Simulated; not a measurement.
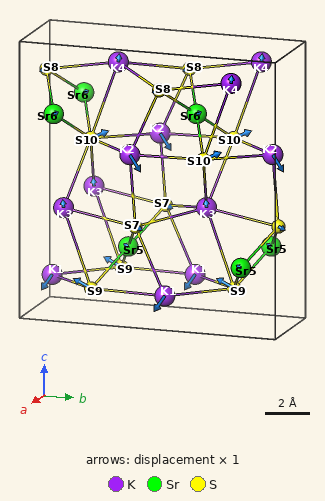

This is a relaxation of crystalline K2SrS2 (built on the Na2PdS2-36 type type). The starting structure is drawn; blue arrows show the displacements (the part carried along by the change of the cell is left out), at their true length.

Style: ball-and-stick. Shown: the larger cell on standard axes (2 times the calculation's cell), slightly off an axis.

Computed with DFT, PBEsol, plane waves, PAW.

Input file:
```yaml
crystal:
  lattice:
    - [4.29483705, 0.0, 0.0]
    - [0.0, 13.11432513, 0.0]
    - [-2.14581998, 0.0, 6.21241674]
  atoms:
    - { symbol: K, position: [0.43309511, 0.87584891, 0.86352412] }
    - { symbol: K, position: [0.56690489, 0.37584891, 0.13647588] }
    - { symbol: K, position: [0.82785382, 0.58751496, 0.65475763] }
    - { symbol: K, position: [0.17214617, 0.08751496, 0.34524237] }
    - { symbol: Sr, position: [0.13479492, 0.75159712, 0.26780248] }
    - { symbol: Sr, position: [0.86520508, 0.25159712, 0.73219752] }
    - { symbol: S, position: [0.54722055, 0.63406671, 0.09317226] }
    - { symbol: S, position: [0.45277945, 0.13406671, 0.90682774] }
    - { symbol: S, position: [0.72019712, 0.8709733, 0.4392789] }
    - { symbol: S, position: [0.27980289, 0.3709733, 0.5607211] }
kpoints:
  mp_grid: { grid: [6, 2, 4] }
hamiltonian:
  xc: pbesol
scf:
  occupations: { method: fermi_dirac, width: 0.03 }
relax:
  f_tol: 0.01
  cell: {}
  max_steps: 120
```

Launched with:
```bash
dft run input.yaml --threads 4 --pin off --max-ram 4608MiB --backend cpu --events-out ev --progress --plain --runs-dir out
```

Q: Describe the change and its energy.

A: The energy falls by 1.912 eV per cell of the calculation in 20 accepted moves (25 points after the start). Largest force component: 0.54 eV/Å at the start, 0.0054 eV/Å at the end. Pressure: −1.34 GPa at the start and 0.00 GPa at the end. The line search rejected the trial steps at points 7, 16, 19 of the run. The SCF was repeated twice at an unchanged geometry on a basis and grid sized afresh for the cell, which shifted the energy by 14.9 meV per cell of the calculation at most. The largest moves relative to the cell, 1.00 Å, are those of S9 and S10. S9 goes roughly along [0 −3 1]. Largest moves by element: S 1.00 Å, K 0.98 Å, Sr 0.29 Å. Cell: a 4.295 → 4.596 Å (+7.0 %), b 12.425 → 7.965 Å (−35.9 %), c 13.114 → 15.945 Å (+21.6 %). Volume −16.6 %. Some distances before and after: Sr5–S9 5.380 → 3.099 Å, Sr5–S7 5.354 → 3.095 Å, K1–K4 4.615 → 3.407 Å, K1–S7 3.477 → 4.512 Å. New bonds form, among them: Sr5–S7 (5.35 → 3.10 Å), Sr5–S9 (5.38 → 3.10 Å), Sr6–S10 (5.38 → 3.10 Å), Sr6–S8 (5.35 → 3.10 Å). Bond angles that change, for instance: K2–S10–K2 140.9° → 101.7°, S10–K2–S10 140.7° → 101.6°, K4–S8–K4 137.0° → 101.6°. Within 0.06 Å the space group is Cmc2_1 at the start and P6_3mc at the end; at a tighter tolerance small leftover displacements or strains of the cell lower it. Cost: 3.2 min on 4 threads of Arm Neoverse V2 (shared host), peak memory 0.85 GiB.
